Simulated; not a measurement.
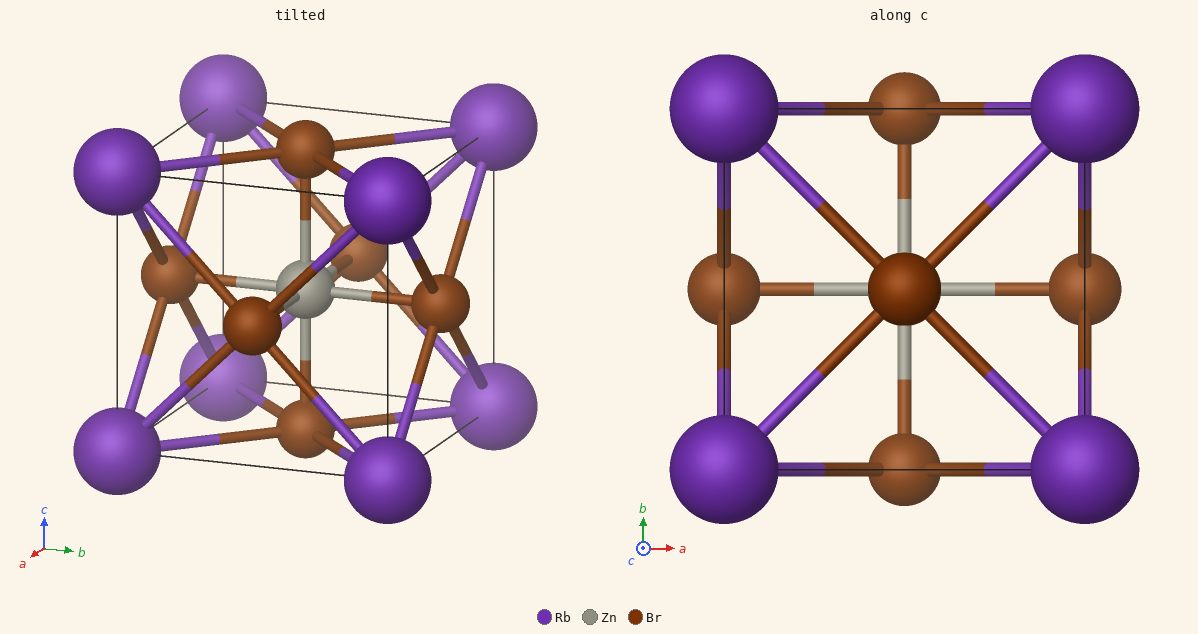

Ball-and-stick model, viewed slightly off an axis and along the c axis. The conventional unit cell is drawn as a box.

RbZnBr3, cubic perovskite, space group Pm-3m (No. 221), a = 5.249 Å, b = 5.249 Å, c = 5.249 Å, α = 90.00°, β = 90.00°, γ = 90.00°. It goes back to a structure type filled with these elements by a generator (whether the compound takes this form wasn't checked). Earlier steps of the study may have refined or changed the cell and positions. A calculation with the program used it as input.

This one geometry was computed with an electronic-structure code (DFT, plane waves, PAW) at three levels of theory: PBE, HSE06 and r2SCAN. It was relaxed beforehand with r2SCAN.

How does the band gap change with the level of theory?

PBE: a gap of 0.20 eV, indirect; r2SCAN: a gap of 0.78 eV, indirect; HSE06: a gap of 1.40 eV, indirect.

Collect the results in a table.

| level | cutoff (eV) | k-mesh of the run's cell | gap (eV) | pressure (GPa) |
| --- | --- | --- | --- | --- |
| PBE | 420 | 6×6×6 | 0.20 | 1.3 |
| HSE06 | 420 | 4×4×4 | 1.40 | 0.6 |
| r2SCAN | 500 | 6×6×6 | 0.78 | 0.0 |

Gaps are taken on the k-mesh, the band path or extra points of each run.

Wall-clock times with 5 atoms in the input: PBE single point, 1.6 s; r2SCAN single point, 3.3 s; HSE06 single point, 49 s. They ran on 2 threads (processor not recorded). Launch command: `dft run input.yaml --threads 2 --pin off --max-ram 2211MiB --backend cpu --events-out ev --progress --plain --runs-dir out`. This isn't a like-for-like benchmark. The program was a development build.
